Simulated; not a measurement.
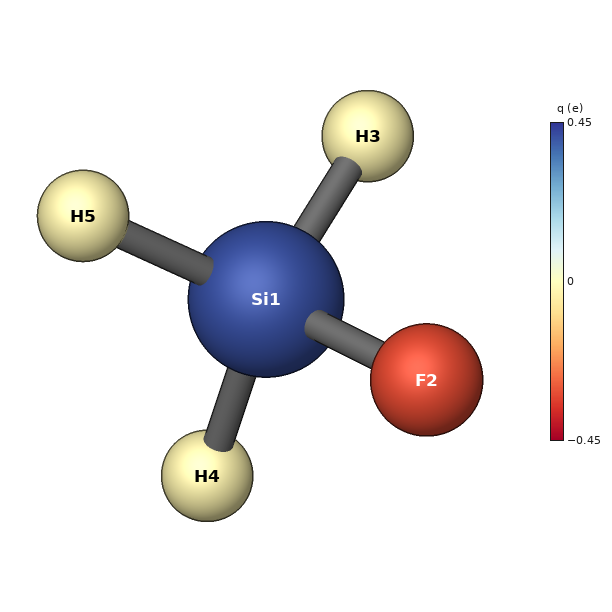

Atoms are coloured by their Mulliken charges. The geometry was computed by an optimisation with PBE0-D4/def2-TZVP. Method: RKS PBE0-D4/def2-TZVP.

List the Mulliken charges.

| atom | value (e) |
| --- | --- |
| Si1 | 0.41 |
| F2 | −0.32 |
| H3 | −0.03 |
| H4 | −0.03 |
| H5 | −0.03 |

Mulliken values depend strongly on the basis set and can even reverse the polarity of a bond.

Timing: the PBE0-D4/def2-TZVP relaxation behind this (5 atoms in its input) took 1.6 s on 4 threads (processor not recorded). The program was a development build.
